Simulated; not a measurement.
C2HFSi (SMILES [C]=C=[SiH]F)

```yaml
atoms:
  - { symbol: C, position_ang: [-2.6942, 0.0824, 0.2731] }
  - { symbol: C, position_ang: [-1.8836, 0.7637, -0.4408] }
  - { symbol: F, position_ang: [0.6056, 1.7856, -1.5389] }
  - { symbol: Si, position_ang: [-0.9947, 1.7516, -1.4689] }
  - { symbol: H, position_ang: [-1.4745, 2.7317, -2.4589] }
```

Geometry: PBE0-D3(BJ)/def2-SVP.

Method: isolated molecule in a Gaussian basis; Kohn-Sham density functional theory, functional PBE0.

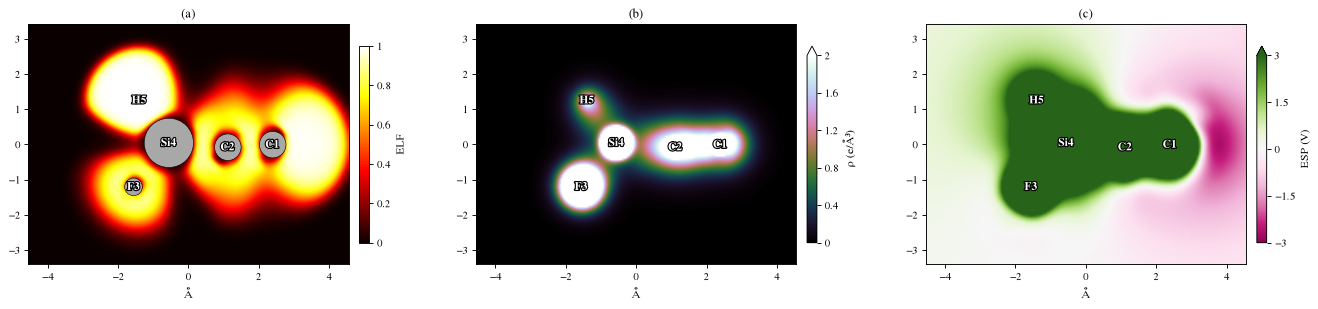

Figure 1. (a) ELF; (b) total electron density; (c) molecular electrostatic potential on the molecular plane. Grey discs cover the atomic cores in the ELF map.

> Interpret the plot.

The plane passes through C, F, Si and H nuclei. C–C (1.28 Å): ρ at the midpoint is about 2.6 e/Å³; the ELF peaks at about 0.90 between the atoms; a multiple bond. Si–F (1.60 Å): ρ is about 1.2 e/Å³ halfway; the ELF peaks at about 0.85 in the valence shell of F, 0.6 Å from its nucleus, and is about 0.40 at the midpoint. C–Si (1.68 Å): ρ is about 1.2 e/Å³ halfway; the ELF peaks at about 0.90 between the atoms, as expected for localised, covalent bonding. Si–H (1.47 Å): the density is about 0.87 e/Å³ at the midpoint; the ELF climbs to about 1 towards the hydrogen, as it does in any bond to H. The ELF also peaks beside F3 and C1, away from the bonds: lone-pair regions. In this plane, outside the dense part of the molecule, the potential is most negative (−2.7 V) near C1.

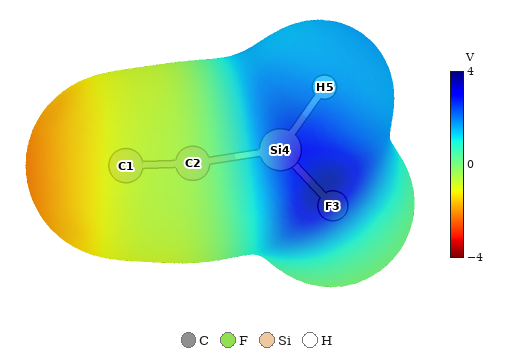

Figure 2. The electrostatic potential painted on the density surface at 0.002 e/bohr³, seen at a tilt; the colour scale runs from red (negative) to blue (positive).

> Describe the electrostatic potential map.

The most negative region (about −2.1 V) lies over C1, the most positive (about +3.6 V) over Si4.

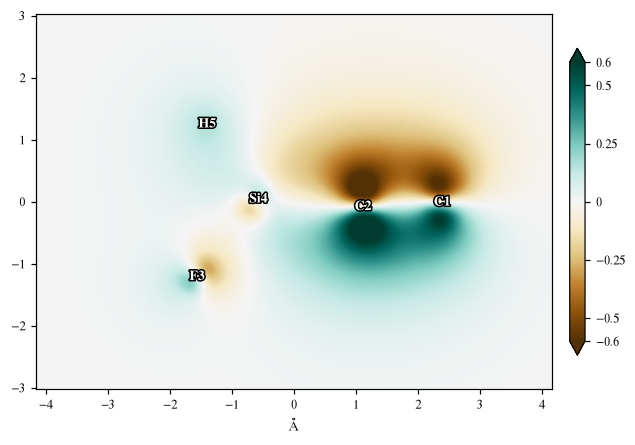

Figure 3. The HOMO−1 on the molecular plane (values in Å⁻³ᐟ²; the overall sign is arbitrary).

> Where does this orbital lie, and at what energy?

By Hirshfeld shares it lies mainly on C2 (about 50 %), C1 (about 35 %) and Si4 (about 10 %); it is symmetric in the molecular plane (an in-plane orbital: σ, lone-pair or in-plane π type). Its energy is −8.33 eV.

Cost: the run behind this (5 atoms in its input) took 6.9 s of wall time on one thread of AMD EPYC 7R43 (Zen 3). The command was `dft run input.yaml --threads 1 --pin off --max-ram 2610MiB --events-out events.jsonl --progress --plain --runs-dir runs`. The host was shared, so the time is rough. The program was a development build.
